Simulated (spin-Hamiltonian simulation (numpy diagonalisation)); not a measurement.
# Magnetic moment of V²⁺ against temperature and field

Computed from a spin Hamiltonian for V²⁺ in a powder, as isolated centres without exchange between them. Spin S = 3/2; g = 1.9667, 1.9657 and 1.9635 along x, y and z; no zero-field splitting. χ is taken as moment over field at 0.1 T.

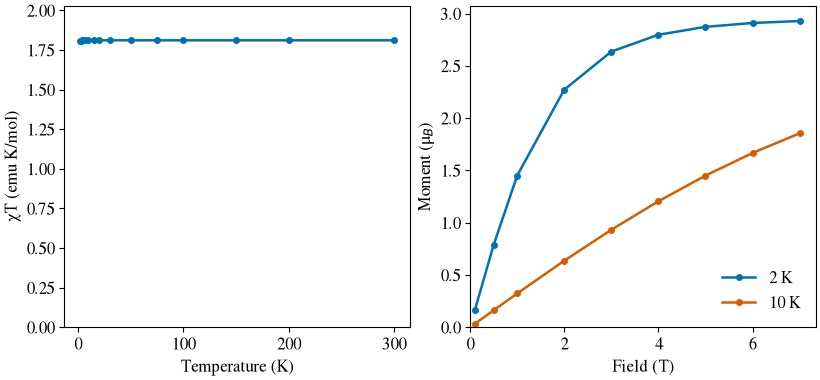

At 300 K χT is 1.811 emu K/mol, an effective moment of 3.81 μ_B. Free spins with S = 3/2 and these g values give the same: N_A μ_B² g² S(S + 1)/3k_B = 1.811. Down to 1.8 K it stays within 1 % of that value: Curie's law holds. At 2 K and 7 T the moment is 2.93 μ_B, close to the saturation value g S = 2.95 μ_B.
